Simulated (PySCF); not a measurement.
## Electronic structure of C₄H₆Cl₄N₂Zr (trans-Zr(NCMe)2Cl4) in real space

```yaml
atoms:
  - { symbol: Zr, position_ang: [-0.0669, 0.0069, 0.0023] }
  - { symbol: N, position_ang: [-0.0520, 0.0601, 2.3053] }
  - { symbol: C, position_ang: [-0.0090, 0.1175, 3.4543] }
  - { symbol: C, position_ang: [0.0501, 0.2055, 4.8945] }
  - { symbol: H, position_ang: [1.1000, 0.2864, 5.2119] }
  - { symbol: H, position_ang: [-0.3982, -0.6917, 5.3445] }
  - { symbol: H, position_ang: [-0.4973, 1.0976, 5.2314] }
  - { symbol: N, position_ang: [-0.0505, -0.0695, -2.2986] }
  - { symbol: C, position_ang: [-0.0189, -0.1291, -3.4478] }
  - { symbol: C, position_ang: [0.0345, -0.2115, -4.8885] }
  - { symbol: H, position_ang: [-0.7059, 0.4713, -5.3288] }
  - { symbol: H, position_ang: [-0.1903, -1.2407, -5.2037] }
  - { symbol: H, position_ang: [1.0406, 0.0627, -5.2369] }
  - { symbol: Cl, position_ang: [2.2965, -0.2970, -0.3285] }
  - { symbol: Cl, position_ang: [-2.4244, 0.3041, -0.3545] }
  - { symbol: Cl, position_ang: [0.2324, 2.3732, 0.3095] }
  - { symbol: Cl, position_ang: [-0.3693, -2.3461, 0.3939] }
```

Geometry: PBE0-D3(BJ)/def2-SVP; core potentials replace the inner electrons of Zr.

Theory: PBE0/def2-SVPD, SCF density, gas phase, scalar-relativistic core potentials on the heavy atoms in PySCF.

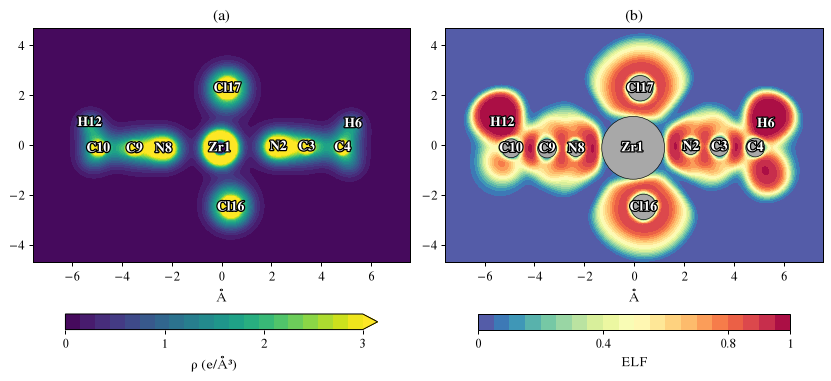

Figure 1. (a) electron density; (b) ELF on the plane of atoms N8, Zr1 and Cl16. Grey discs cover the atomic cores in the ELF map.

Read the bonding off the picture.

The plane passes through Zr, N, C, H and Cl nuclei.
C–N (1.15 Å): ρ at the midpoint is about 3.5 e/Å³; the ELF peaks at about 0.85 between the atoms: a short, multiple covalent bond.
C–C (1.44 Å): ρ at the midpoint is about 1.8 e/Å³; the ELF peaks at about 0.95 between the atoms (localised, covalent bonding).
Zr–N (2.30 Å): ρ is about 0.4 e/Å³ halfway; the ELF peaks at about 0.95 in the valence shell of N, 0.7 Å from its nucleus, and drops to about 0.15 between the two atoms.
Zr–Cl (2.40 Å): ρ is about 0.52 e/Å³ halfway; the ELF peaks at about 0.85 in the valence shell of Cl, 0.8 Å from its nucleus, and is about 0.30 at the midpoint.
C–H (1.10 Å): ρ is about 1.9 e/Å³ halfway; the ELF climbs to about 1 towards the hydrogen, as it does in any bond to H (a covalent bond by its length).

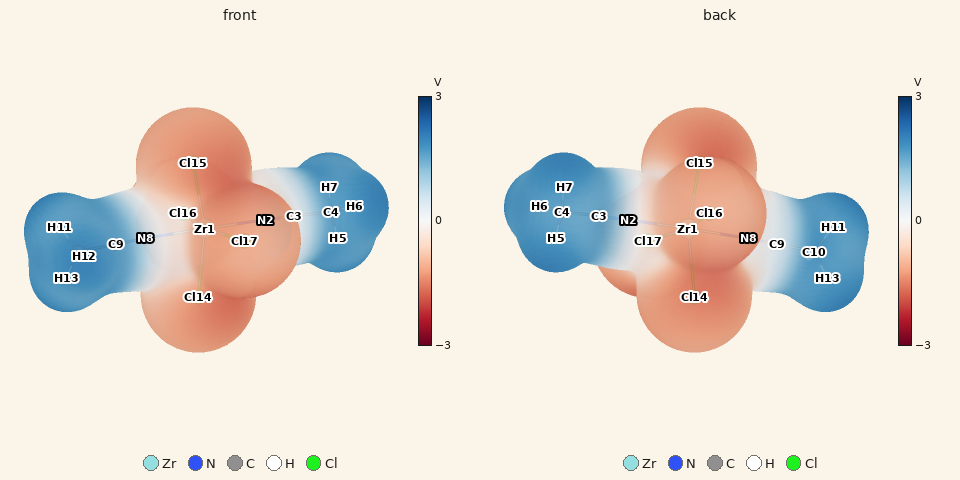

Figure 2. The molecular electrostatic potential painted on the density surface at 0.002 e/bohr³, seen from the front and from behind; the colour scale runs from red (negative) to blue (positive).

Where is the surface potential most negative and most positive?

The most negative region (about −1.7 V) lies over Cl14, Cl15, Cl16 and Cl17, the most positive (about +2.0 V) over the H atoms.

Time and hardware: the TDDFT PBE0/def2-SVPD run behind this (17 atoms in its input) took 2.8 min (wall time) on one thread of Arm Neoverse V2, with a peak memory of 1.6 GiB. The host was shared with other jobs, which can slow a run.
